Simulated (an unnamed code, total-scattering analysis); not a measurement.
**The surroundings of Cl by a first difference**

Two samples of MgCl2 (Mg 33.3, Cl 66.7 atom %; 1050 K, fixed volume; ρ₀ = 0.0317 Å⁻³) differ only in the isotope of Cl: 35Cl (b = 11.7 fm) and 37Cl (b = 3.08 fm). Other lengths: Mg 5.375 fm. The data are simulated by ab initio molecular dynamics with the unnamed code (PBE-D3(BJ), plane waves, PAW default files, Langevin thermostat, no spin, fixed volume), at a lowered cutoff of 330 eV. The average runs over 0.93 ps of 72 atoms, so shells between rare elements are rough. Mean temperature 1030 K, largest m.s.d. 1.63 Å², energy drift -7 meV an atom (last third less first, no steady trend), Langevin friction 10 ps⁻¹; the first quarter of the run is discarded. Preparation: a classical melt of SiO2 with the elements renamed and the cell rescaled, then 0.3 ps at 1560 K with a cheaper basis and a friction of 10 ps⁻¹ (mean temperature of the first stage 1895 K), too short to forget the start in full. So short a stretch relaxes bonds and nearest shells but still remembers its start. It is a liquid as far as so short a run tells. The partials come from the cell's reciprocal vectors below 4 Å⁻¹ and from g(r) above; absorption, incoherent and inelastic scattering are left out. F(Q) = Σ ci cj bi bj (Sij − 1), in barn per steradian and atom:

```
Q (Å⁻¹)    35Cl    37Cl  difference
    0.6  -0.803  -0.117      -0.685
    0.9  -0.746  -0.086      -0.660
    1.2  -0.583  -0.029      -0.553
    1.5  -0.630  -0.049      -0.581
    1.8  -0.047  -0.044      -0.004
    2.1   0.372  -0.036       0.408
    2.4  -0.038  -0.015      -0.022
    2.7  -0.208  -0.014      -0.195
    3.0  -0.084   0.022      -0.105
    3.3   0.140   0.047       0.093
    3.6   0.258   0.049       0.209
    3.9   0.120   0.002       0.118
    4.2  -0.103  -0.030      -0.072
    4.5  -0.190  -0.034      -0.155
    4.8  -0.136  -0.024      -0.113
    5.1  -0.023  -0.006      -0.017
    5.4   0.072   0.012       0.059
    5.7   0.095   0.020       0.075
    6.0   0.068   0.017       0.051
    6.3   0.026   0.008       0.018
    6.6  -0.018  -0.002      -0.016
    6.9  -0.049  -0.011      -0.037
    7.2  -0.049  -0.014      -0.036
    7.5  -0.028  -0.009      -0.020
    7.8  -0.002  -0.001       0.000
    8.1   0.020   0.005       0.015
    8.4   0.030   0.008       0.022
    8.7   0.029   0.008       0.021
    9.0   0.013   0.004       0.009
    9.3  -0.008  -0.002      -0.006
    9.6  -0.015  -0.005      -0.010
    9.9  -0.016  -0.005      -0.011
   10.2  -0.022  -0.005      -0.017
   10.5  -0.010  -0.002      -0.009
   10.8   0.014   0.003       0.011
```

The first difference in real space, ΔG(r), in barn (from the pair functions, so without the broadening of a finite Q range):

first difference G(r), r (Å) and value: 1.70 -0.760, 1.78 -0.760, 1.86 -0.760, 1.94 -0.760, 2.02 -0.756, 2.10 -0.668, 2.18 -0.310, 2.26 0.300, 2.34 0.670, 2.42 0.584, 2.50 0.199, 2.58 -0.131, 2.66 -0.400, 2.74 -0.506, 2.82 -0.579, 2.90 -0.628, 2.98 -0.566, 3.06 -0.476, 3.14 -0.314, 3.22 -0.156, 3.30 0.031, 3.38 0.242, 3.46 0.372, 3.54 0.603, 3.62 0.589, 3.70 0.602, 3.78 0.638, 3.86 0.534, 3.94 0.518, 4.02 0.450, 4.10 0.392, 4.18 0.209, 4.26 0.105, 4.34 0.023, 4.42 -0.074, 4.50 -0.103, 4.58 -0.162, 4.66 -0.190, 4.74 -0.182, 4.82 -0.216, 4.90 -0.199

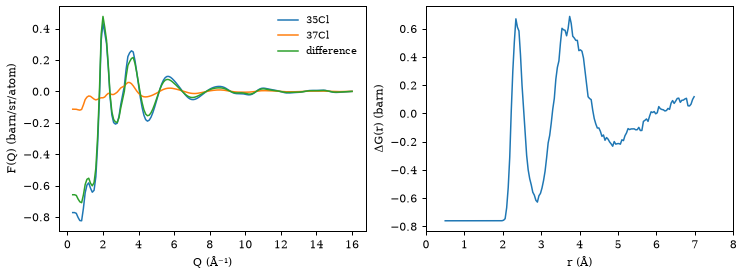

Q: What does the difference say of the neighbours of Cl?

Pairs without Cl cancel. ΔG(r) = Σ W [g(r) − 1] with W = 2 c(Cl) c(j) b(j) Δb, and c(Cl)² (b₁² − b₂²) for Cl–Cl: Cl–Mg 0.2059, Cl–Cl 0.5662 barn. At small r, ΔG → −ΣW = -0.772; in this finite cell the Cl–Cl term carries (N − 1)/N with N = 48 atoms of Cl, which gives -0.760.

The first feature, at 2.35 Å, is Cl–Mg. n = 4πρ₀ c(Mg)/W ∫ r² [ΔG − ΔG(0)] dr up to 3.42 Å gives 3.8 Mg around each Cl; the coordinates give 2.26 up to 3.42 Å; other pairs of Cl reach into the range with their own weights.

Shells of Cl from the coordinates: Mg–Cl at 2.35 Å, 2.3 neighbours to 3.42 Å; Cl–Cl at 3.75 Å, 11.1 neighbours to 5.04 Å, a soft count (first peaks with a usable minimum only).

Measured cost of this study's runs, whether or not they are used above (unnamed code, PBE-D3(BJ), MgCl2, 72 atoms, k-mesh 1×1×1), all on 4 threads of Arm Neoverse V2, shared host:

| run | cutoff | wall time |
| --- | --- | --- |
| dynamics stopped short of 137 steps | 320 eV | 16 min |
| dynamics stopped short of 534 steps | 330 eV | 67 min |

[Logs are printed without paths, hosts, clocks, repeated set-up lines and the standing remarks that a program may print on its own settings, such as how far it seeks lower states.]
